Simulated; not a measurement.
# Run report: TaAgS2, single-point calculation (part 1 of 2)

- system: TaAgS2 (8 atoms in the cell)
- method: DFT PBE, scalar-relativistic, plane waves, PAW, spin-polarised

The structure was built on a prototype by a generator; it need not be a known phase. It belongs to a series of runs on one base structure; here: random orbitals: random, high filling. Figures and captions count atoms from 1; the log counts them from 0 in places.

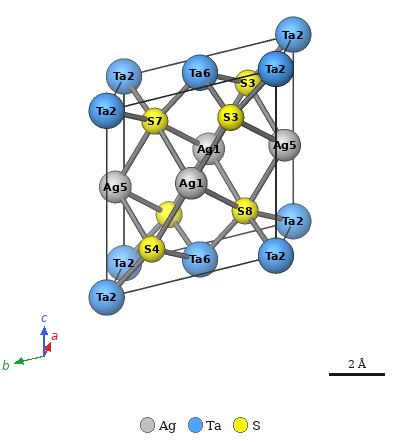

The input geometry (ball-and-stick view of the reduced cell, seen at an oblique angle; atoms are numbered from 1 in the order of the input).

Input file
```yaml
crystal:
  lattice:
    - [1.89823089, 1.09594412, 6.8913025]
    - [-1.89823089, -1.09594411, 13.782605]
    - [0.0, -4.38377646, 13.782605]
  atoms:
    - { symbol: Ag, position: [0.5, 0.5, 0.0] }
    - { symbol: Ta, position: [0.0, 0.0, 0.0], spin: 2.0 }
    - { symbol: S, position: [0.2667, 0.2667, 0.0] }
    - { symbol: S, position: [0.7333, 0.7333, 0.0] }
    - { symbol: Ag, position: [0.5, 0.5, 0.5] }
    - { symbol: Ta, position: [0.0, 0.0, 0.5], spin: -2.0 }
    - { symbol: S, position: [0.2667, 0.2667, 0.5] }
    - { symbol: S, position: [0.7333, 0.7333, 0.5] }
basis:
  ecutwfc: 420
  ecutrho_ratio: 4
kpoints:
  mp_grid: { grid: [6, 6, 6] }
hamiltonian:
  xc: pbe
  hubbard:
    sites:
      - { site: 1, l: d, u_eff: 0.0, starting_ns: [{ spin: up, occupation_matrix: s1up }, { spin: down, occupation_matrix: s1down }] }
      - { site: 5, l: d, u_eff: 0.0, starting_ns: [{ spin: up, occupation_matrix: s5up }, { spin: down, occupation_matrix: s5down }] }
    occupation_matrices:
      s1up:
        matrix:
          - [0.35155, -0.10991, 0.42592, -0.1027, -0.03186]
          - [-0.10991, 0.17505, -0.18894, -0.26255, -0.0809]
          - [0.42592, -0.18894, 0.58636, -0.01253, -0.00411]
          - [-0.1027, -0.26255, -0.01253, 0.79344, 0.23858]
          - [-0.03186, -0.0809, -0.00411, 0.23858, 0.09359]
      s1down:
        matrix:
          - [0.02, 0.0, 0.0, 0.0, 0.0]
          - [0.0, 0.02, 0.0, 0.0, 0.0]
          - [0.0, 0.0, 0.02, 0.0, 0.0]
          - [0.0, 0.0, 0.0, 0.02, 0.0]
          - [0.0, 0.0, 0.0, 0.0, 0.02]
      s5up:
        matrix:
          - [0.02, 0.0, 0.0, 0.0, 0.0]
          - [0.0, 0.02, 0.0, 0.0, 0.0]
          - [0.0, 0.0, 0.02, 0.0, 0.0]
          - [0.0, 0.0, 0.0, 0.02, 0.0]
          - [0.0, 0.0, 0.0, 0.0, 0.02]
      s5down:
        matrix:
          - [0.61963, -0.28661, -0.31676, -0.01002, 0.16585]
          - [-0.28661, 0.73051, -0.26341, -0.07377, 0.11482]
          - [-0.31676, -0.26341, 0.48736, 0.06212, -0.228]
          - [-0.01002, -0.07377, 0.06212, 0.03093, -0.02936]
          - [0.16585, 0.11482, -0.228, -0.02936, 0.13156]
    ns_hold: { iters: 12 }
scf:
  occupations: { method: gaussian, width: 0.05 }
  lower_state_search: "off"
  max_iter: 150
output:
  forces: true
  stress: true
  eigenvalues: true
  populations: true
  hubbard: { sites: [{ site: 1, l: d }, { site: 5, l: d }] }
  write_density: true
  write_potential: true
  elf: true
  volumetric_format: npy
magnetization:
  spin_polarized: true
```

Hardware: 4 threads of Arm Neoverse N1, 16 GiB of memory available, shared host.

Command:
```bash
dft run input.yaml --threads 4 --pin off --max-ram 6144MiB --backend cpu --events-out ev --progress --plain --runs-dir out
```

The program's output
```
Warning: crystal.symmetry: narrowed to the stabiliser of the occupation matrices — unitary ops 4 → 2, anti-unitary 4 → 0; lowered by the specified shells (site 1, l: d), (site 5, l: d); largest admitted image defect 4.4e-16, smallest excluded 6.9e-1 — at a splitting's scale: the group the occupation matrices' own texture admits
Ag: projections on atomic orbitals take those of the free atom [Ar 3d10] 4s2 4p6 4d10 5s1, of charge +0.00 (hamiltonian.pseudopotentials.projection_atoms); the dataset's partial waves leave at most 1.2e-5 of an orbital's norm unspanned inside its sphere
Ta: projections on atomic orbitals take those of the free atom [Kr 4d10 4f14] 5s2 5p6 5d3 6s2, of charge +0.00 (hamiltonian.pseudopotentials.projection_atoms); the dataset's partial waves leave at most 6.0e-5 of an orbital's norm unspanned inside its sphere
S: projections on atomic orbitals take those of the free atom [Ne] 3s2 3p4, of charge +0.00 (hamiltonian.pseudopotentials.projection_atoms); the dataset's partial waves leave at most 1.6e-7 of an orbital's norm unspanned inside its sphere
Engine: dft, aarch64-unknown-linux-gnu
Pseudopotentials: kind: paw
Pseudopotential: Ag, paw, valence charge 19, recommended cutoff 420 eV (normal), Ag.paw
Pseudopotential: Ta, paw, valence charge 13, recommended cutoff 420 eV (normal), Ta.paw
Pseudopotential: S, paw, valence charge 6, recommended cutoff 420 eV (normal), S.paw
Functional definition: PBE
  parameter kappa = 0.804
  parameter beta = 0.06672455060314922
  exchange = pbe_x(kappa = kappa, mu = beta*pi^2/3)
  correlation = pbe_c(beta = beta)
Crystal: 8 atoms, lattice volume = 172.036 Å³
Basis set: ecut = 420 eV, 3371 PW (Γ), exchange–correlation on 100×192×200 points (8 copies of the dense FFT grid, shifted against one another)
Bands: 56, of which v1, the nominal top of the filled ones, is band 44 counted from 1 (43 counted from 0)
Symmetry: 2 space group operations
k-points: 112 of 216
Non-local potential: Ag, projectors of the file, l = 0: 3, l = 1: 2, l = 2: 2, l = 3: 1
Non-local potential: Ta, projectors of the file, l = 0: 3, l = 1: 2, l = 2: 2, l = 3: 1
Non-local potential: S, projectors of the file, l = 0: 2, l = 1: 2, l = 2: 2
PAW form: soft (Blöchl's): semilocal exchange-correlation on the pseudo side does not see the compensation charge
PAW one-centre angular grid: Ag, 590 points (default); XC on 64 Gauss nodes
PAW one-centre angular grid: Ta, 590 points (default); XC on 64 Gauss nodes
PAW one-centre angular grid: S, 110 points (default); XC on 64 Gauss nodes
Initial density: superposition of atomic densities (chi_scale 0.1, normalization cell, long waves kept (reshape's long-wave potential 0.14 eV rms))
Starting moments: Σ|m| = 4 μB on 2 of 8 sites
Initial wavefunctions: pseudopotential atomic-orbital guess
Functional: x = pbe(κ = 0.804, μ = 0.2195149727645171), c = pbe(β = 0.06672455060314922)
SCF iter   1: F=—  HF=-38634.629214 eV  |F-HF|=—  |Δ(HF+E_count)|=         —  Δρ=4.14e-2 (↑4.14e-2 ↓4.13e-2)  dr2=9.00e0  dr2_m=1.28e0  M=0.000 μB ∫|m|=3.870 μB  β_m=0.30  ethr=3.10e-3  ⟨swp⟩=6.8  Hψ=51255  notcnv=0  defer=193
preconditioner: auto → Resta (q_TF=auto, 2.440 Å⁻¹)  ε∞=5.7  [insulator: Δε(μ)=0.723 eV  Ē_g=9.798 eV  σ=0.050 eV  W_gap=1.00  n_scr=38 (ndim 8)  ℏωp=21.2 eV  f_vac=0.000  D(μ)=0.00/eV (n_scr^D=0)  ε∞_Penn≈5.7]
spin=Collinear: Resta preconditioning applied to the charge; magnetization (m = ρ↑ − ρ↓) channel mixes plain (no charge-response kernel on spin).
SCF iter   2: F=—  HF=-38633.544137 eV  |F-HF|=—  |Δ(HF+E_count)|=    1.09e0  Δρ=2.89e-2 (↑2.89e-2 ↓2.88e-2)  dr2=3.77e0  dr2_m=6.61e-1  M=0.000 μB ∫|m|=3.912 μB  β_m=0.30  ethr=3.10e-3  ⟨swp⟩=3.3  Hψ=20927  notcnv=0  defer=1573
SCF iter   3: F=—  HF=-38632.769083 eV  |F-HF|=—  |Δ(HF+E_count)|=   7.75e-1  Δρ=1.62e-2 (↑1.62e-2 ↓1.62e-2)  dr2=2.13e-1  dr2_m=3.34e-1  M=-0.000 μB ∫|m|=3.961 μB  β_m=0.30  ethr=3.10e-3  ⟨swp⟩=3.5  Hψ=19872  notcnv=0  defer=1569
SCF iter   4: F=—  HF=-38632.890652 eV  |F-HF|=—  |Δ(HF+E_count)|=   1.22e-1  Δρ=1.09e-2 (↑1.09e-2 ↓1.08e-2)  dr2=4.03e-2  dr2_m=1.74e-1  M=-0.000 μB ∫|m|=3.986 μB  β_m=1.00  ethr=2.42e-4  ⟨swp⟩=2.9  Hψ=24441  notcnv=0  defer=1487
SCF iter   5: F=—  HF=-38633.049969 eV  |F-HF|=—  |Δ(HF+E_count)|=   1.59e-1  Δρ=1.42e-3 (↑1.39e-3 ↓1.42e-3)  dr2=6.20e-3  dr2_m=1.26e-3  M=-0.000 μB ∫|m|=4.046 μB  β_m=1.00  ethr=4.58e-5  ⟨swp⟩=3.0  Hψ=25691  notcnv=0  defer=1487
SCF iter   6: F=—  HF=-38633.055127 eV  |F-HF|=—  |Δ(HF+E_count)|=   5.16e-3  Δρ=4.74e-4 (↑4.56e-4 ↓4.74e-4)  dr2=7.73e-4  dr2_m=2.05e-5  M=-0.000 μB ∫|m|=4.059 μB  β_m=1.00  ethr=7.05e-6  ⟨swp⟩=2.3  Hψ=19645  notcnv=0  defer=1487
SCF iter   7: F=—  HF=-38633.056883 eV  |F-HF|=—  |Δ(HF+E_count)|=   1.76e-3  Δρ=1.88e-4 (↑1.88e-4 ↓1.88e-4)  dr2=4.45e-4  dr2_m=9.78e-7  M=-0.000 μB ∫|m|=4.062 μB  β_m=0.30  ethr=8.79e-7  ⟨swp⟩=2.0  Hψ=20458  notcnv=0  defer=1487
Mixer restart at iter 7: flushing history
spin-set hold released at iteration 7 (site moments contracting): the magnetisation degrees of freedom join the quasi-Newton model from the next iteration; the mixer history was flushed
SCF iter   8: F=—  HF=-38633.057473 eV  |F-HF|=—  |Δ(HF+E_count)|=   5.90e-4  Δρ=1.26e-4 (↑1.25e-4 ↓1.26e-4)  dr2=1.96e-4  dr2_m=6.87e-7  M=-0.000 μB ∫|m|=4.063 μB  β_m=0.65  ethr=5.06e-7  ⟨swp⟩=1.2  Hψ=11110  notcnv=0  defer=1487
SCF iter   9: F=—  HF=-38633.058121 eV  |F-HF|=—  |Δ(HF+E_count)|=   6.47e-4  Δρ=3.11e-5 (↑3.11e-5 ↓3.08e-5)  dr2=6.93e-6  dr2_m=2.71e-7  M=-0.000 μB ∫|m|=4.064 μB  β_m=0.80  ethr=2.23e-7  ⟨swp⟩=2.0  Hψ=20465  notcnv=0  defer=1487
SCF iter  10: F=—  HF=-38633.058270 eV  |F-HF|=—  |Δ(HF+E_count)|=   1.49e-4  Δρ=1.30e-5 (↑1.30e-5 ↓1.30e-5)  dr2=1.81e-6  dr2_m=1.05e-8  M=-0.000 μB ∫|m|=4.064 μB  β_m=0.90  ethr=7.87e-9  ⟨swp⟩=2.0  Hψ=17318  notcnv=0  defer=1487
SCF iter  11: F=—  HF=-38633.058272 eV  |F-HF|=—  |Δ(HF+E_count)|=   2.15e-6  Δρ=3.01e-6 (↑3.01e-6 ↓2.98e-6)  dr2=8.07e-8  dr2_m=2.58e-10  M=-0.000 μB ∫|m|=4.064 μB  β_m=0.95  ethr=2.05e-9  ⟨swp⟩=2.0  Hψ=17272  notcnv=0  defer=1487
SCF iter  12: F=—  HF=-38633.058272 eV  |F-HF|=—  |Δ(HF+E_count)|=   9.90e-8  Δρ=6.54e-7 (↑6.54e-7 ↓6.34e-7)  dr2=3.14e-9  dr2_m=3.83e-11  M=-0.000 μB ∫|m|=4.064 μB  β_m=0.97  ethr=9.17e-11  ⟨swp⟩=2.2  Hψ=17309  notcnv=0  defer=1487
SCF iter  13: F=—  HF=-38633.058272 eV  |F-HF|=—  |Δ(HF+E_count)|=   2.11e-9  Δρ=4.69e-7 (↑4.61e-7 ↓4.69e-7)  dr2=1.34e-9  dr2_m=8.90e-13  M=-0.000 μB ∫|m|=4.064 μB  β_m=0.97  ethr=3.57e-12  ⟨swp⟩=3.0  Hψ=20693  notcnv=0  defer=1487
Mixer restart at iter 13: flushing history
SCF iter  14: F=—  HF=-38659.301187 eV  |F-HF|=—  |Δ(HF+E_count)|=         —  Δρ=4.26e-2 (↑4.06e-2 ↓4.26e-2)  dr2=2.44e1  dr2_m=4.93e-1  M=-0.091 μB ∫|m|=3.063 μB  β_m=0.97  ethr=1.52e-12  ⟨swp⟩=13.1  Hψ=127016  notcnv=0  defer=1314
SCF iter  15: F=—  HF=-38661.146052 eV  |F-HF|=—  |Δ(HF+E_count)|=    1.84e0  Δρ=4.21e-2 (↑4.21e-2 ↓4.21e-2)  dr2=3.43e1  dr2_m=5.46e-1  M=-0.030 μB ∫|m|=1.055 μB  β_m=0.01  ethr=1.52e-12  ⟨swp⟩=11.8  Hψ=112248  notcnv=0  defer=995
SCF iter  16: F=—  HF=-38661.067612 eV  |F-HF|=—  |Δ(HF+E_count)|=   7.84e-2  Δρ=4.19e-2 (↑4.19e-2 ↓4.18e-2)  dr2=3.39e1  dr2_m=5.40e-1  M=-0.031 μB ∫|m|=1.062 μB  β_m=0.00  ethr=1.52e-12  ⟨swp⟩=7.2  Hψ=57460  notcnv=0  defer=962
SCF iter  17: F=—  HF=-38661.018640 eV  |F-HF|=—  |Δ(HF+E_count)|=   4.90e-2  Δρ=4.17e-2 (↑4.17e-2 ↓4.17e-2)  dr2=3.36e1  dr2_m=5.36e-1  M=-0.032 μB ∫|m|=1.066 μB  β_m=0.01  ethr=1.52e-12  ⟨swp⟩=6.7  Hψ=54378  notcnv=0  defer=962
SCF iter  18: F=—  HF=-38660.802536 eV  |F-HF|=—  |Δ(HF+E_count)|=   2.16e-1  Δρ=4.10e-2 (↑4.10e-2 ↓4.09e-2)  dr2=3.21e1  dr2_m=5.24e-1  M=-0.036 μB ∫|m|=1.088 μB  β_m=0.02  ethr=1.52e-12  ⟨swp⟩=8.1  Hψ=60730  notcnv=0  defer=962
SCF iter  19: F=—  HF=-38660.220206 eV  |F-HF|=—  |Δ(HF+E_count)|=   5.82e-1  Δρ=3.90e-2 (↑3.90e-2 ↓3.86e-2)  dr2=2.81e1  dr2_m=4.86e-1  M=-0.053 μB ∫|m|=1.153 μB  β_m=0.08  ethr=1.52e-12  ⟨swp⟩=8.8  Hψ=73405  notcnv=0  defer=962
SCF iter  20: F=—  HF=-38659.926193 eV  |F-HF|=—  |Δ(HF+E_count)|=   2.94e-1  Δρ=3.78e-2 (↑3.78e-2 ↓3.65e-2)  dr2=2.66e1  dr2_m=4.28e-1  M=-0.104 μB ∫|m|=1.208 μB  β_m=0.05  ethr=1.52e-12  ⟨swp⟩=8.4  Hψ=72817  notcnv=0  defer=1061
SCF iter  21: F=—  HF=-38659.030963 eV  |F-HF|=—  |Δ(HF+E_count)|=   8.95e-1  Δρ=3.37e-2 (↑3.37e-2 ↓3.25e-2)  dr2=1.97e1  dr2_m=3.55e-1  M=-0.103 μB ∫|m|=1.309 μB  β_m=0.13  ethr=1.52e-12  ⟨swp⟩=9.4  Hψ=80880  notcnv=0  defer=1068
SCF iter  22: F=—  HF=-38657.004615 eV  |F-HF|=—  |Δ(HF+E_count)|=    2.03e0  Δρ=2.08e-2 (↑1.68e-2 ↓2.08e-2)  dr2=4.88e0  dr2_m=1.00e-1  M=0.040 μB ∫|m|=1.589 μB  β_m=0.34  ethr=1.52e-12  ⟨swp⟩=10.7  Hψ=97083  notcnv=0  defer=1016
SCF iter  23: F=—  HF=-38656.080324 eV  |F-HF|=—  |Δ(HF+E_count)|=   9.24e-1  Δρ=6.98e-3 (↑6.98e-3 ↓5.13e-3)  dr2=2.57e-1  dr2_m=2.08e-2  M=-0.164 μB ∫|m|=1.719 μB  β_m=0.44  ethr=1.52e-12  ⟨swp⟩=10.7  Hψ=94605  notcnv=0  defer=1083
SCF iter  24: F=—  HF=-38656.079161 eV  |F-HF|=—  |Δ(HF+E_count)|=   1.16e-3  Δρ=4.50e-3 (↑2.63e-3 ↓4.50e-3)  dr2=1.29e-1  dr2_m=9.89e-3  M=-0.005 μB ∫|m|=1.515 μB  β_m=0.57  ethr=1.52e-12  ⟨swp⟩=8.7  Hψ=74719  notcnv=0  defer=1108
SCF iter  25: F=—  HF=-38656.085399 eV  |F-HF|=—  |Δ(HF+E_count)|=   6.24e-3  Δρ=3.50e-3 (↑3.50e-3 ↓1.17e-3)  dr2=8.47e-2  dr2_m=4.88e-3  M=-0.133 μB ∫|m|=1.370 μB  β_m=0.59  ethr=1.52e-12  ⟨swp⟩=8.9  Hψ=73691  notcnv=0  defer=1111
SCF iter  26: F=—  HF=-38656.092689 eV  |F-HF|=—  |Δ(HF+E_count)|=   7.29e-3  Δρ=1.49e-3 (↑1.17e-3 ↓1.49e-3)  dr2=1.88e-3  dr2_m=2.51e-3  M=-0.038 μB ∫|m|=1.162 μB  β_m=0.70  ethr=1.52e-12  ⟨swp⟩=8.4  Hψ=67743  notcnv=0  defer=1114
SCF iter  27: F=—  HF=-38656.099090 eV  |F-HF|=—  |Δ(HF+E_count)|=   6.40e-3  Δρ=1.08e-3 (↑1.08e-3 ↓9.90e-4)  dr2=1.32e-3  dr2_m=1.51e-3  M=-0.031 μB ∫|m|=0.995 μB  β_m=0.85  ethr=1.52e-12  ⟨swp⟩=7.9  Hψ=61738  notcnv=0  defer=1114
SCF iter  28: F=—  HF=-38656.105499 eV  |F-HF|=—  |Δ(HF+E_count)|=   6.41e-3  Δρ=6.50e-4 (↑6.44e-4 ↓6.50e-4)  dr2=5.66e-4  dr2_m=6.16e-4  M=-0.009 μB ∫|m|=0.731 μB  β_m=0.87  ethr=1.52e-12  ⟨swp⟩=8.3  Hψ=65259  notcnv=0  defer=1110
SCF iter  29: F=—  HF=-38656.110157 eV  |F-HF|=—  |Δ(HF+E_count)|=   4.66e-3  Δρ=3.52e-4 (↑3.52e-4 ↓3.03e-4)  dr2=9.23e-5  dr2_m=1.47e-4  M=0.008 μB ∫|m|=0.371 μB  β_m=0.96  ethr=1.52e-12  ⟨swp⟩=8.5  Hψ=69630  notcnv=0  defer=1114
SCF iter  30: F=—  HF=-38656.111462 eV  |F-HF|=—  |Δ(HF+E_count)|=   1.30e-3  Δρ=1.68e-4 (↑1.55e-4 ↓1.68e-4)  dr2=1.62e-5  dr2_m=3.63e-5  M=0.009 μB ∫|m|=0.171 μB  β_m=0.98  ethr=1.52e-12  ⟨swp⟩=8.1  Hψ=61352  notcnv=0  defer=1116
SCF iter  31: F=—  HF=-38656.111827 eV  |F-HF|=—  |Δ(HF+E_count)|=   3.66e-4  Δρ=6.58e-5 (↑5.07e-5 ↓6.58e-5)  dr2=1.55e-5  dr2_m=3.19e-6  M=0.007 μB ∫|m|=0.020 μB  β_m=0.99  ethr=1.52e-12  ⟨swp⟩=7.8  Hψ=57626  notcnv=0  defer=1120
SCF iter  32: F=—  HF=-38656.111838 eV  |F-HF|=—  |Δ(HF+E_count)|=   1.06e-5  Δρ=2.85e-5 (↑2.85e-5 ↓2.11e-5)  dr2=8.74e-7  dr2_m=8.77e-7  M=0.004 μB ∫|m|=0.006 μB  β_m=1.00  ethr=1.52e-12  ⟨swp⟩=6.1  Hψ=46833  notcnv=0  defer=1121
SCF iter  33: F=—  HF=-38656.111840 eV  |F-HF|=—  |Δ(HF+E_count)|=   2.35e-6  Δρ=1.49e-5 (↑1.35e-5 ↓1.49e-5)  dr2=3.12e-7  dr2_m=2.58e-7  M=0.002 μB ∫|m|=0.003 μB  β_m=1.00  ethr=1.52e-12  ⟨swp⟩=4.9  Hψ=38473  notcnv=0  defer=1121
SCF iter  34: F=—  HF=-38656.111841 eV  |F-HF|=—  |Δ(HF+E_count)|=   7.86e-7  Δρ=1.02e-5 (↑1.02e-5 ↓6.49e-6)  dr2=4.59e-7  dr2_m=6.55e-8  M=0.001 μB ∫|m|=0.002 μB  β_m=1.00  ethr=1.52e-12  ⟨swp⟩=4.5  Hψ=36712  notcnv=0  defer=1121
SCF iter  35: F=—  HF=-38656.111841 eV  |F-HF|=—  |Δ(HF+E_count)|=   2.15e-7  Δρ=5.88e-6 (↑5.88e-6 ↓5.88e-6)  dr2=6.45e-7  dr2_m=1.56e-8  M=0.001 μB ∫|m|=0.001 μB  β_m=0.86  ethr=1.52e-12  ⟨swp⟩=4.3  Hψ=35259  notcnv=0  defer=1121
iter 36 did not close the SCF: its close was put off for a magnetic moment that had not settled (scf_convergence_deferred on its scf_iter line)
SCF iter  36: F=-38656.111841 eV  HF=-38656.111841 eV  |F-HF|=7.11e-8  |Δ(HF+E_count)|=   8.89e-9  Δρ=3.20e-6 (↑3.20e-6 ↓3.10e-6)  dr2=8.58e-8  dr2_m=6.49e-9  M=0.000 μB ∫|m|=0.001 μB  β_m=0.85  ethr=1.52e-12  ⟨swp⟩=15.1  Hψ=95363  notcnv=0
iter 37 did not close the SCF: its close was put off for a magnetic moment that had not settled (scf_convergence_deferred on its scf_iter line)
SCF iter  37: F=-38656.111841 eV  HF=-38656.111841 eV  |F-HF|=4.60e-9  |Δ(HF+E_count)|=   1.18e-8  Δρ=1.31e-6 (↑1.08e-6 ↓1.31e-6)  dr2=7.92e-9  dr2_m=1.73e-9  M=0.000 μB ∫|m|=0.000 μB  β_m=0.92  ethr=1.52e-12  ⟨swp⟩=4.8  Hψ=67580  notcnv=0
iter 38 did not close the SCF: its close was put off for a magnetic moment that had not settled (scf_convergence_deferred on its scf_iter line)
```
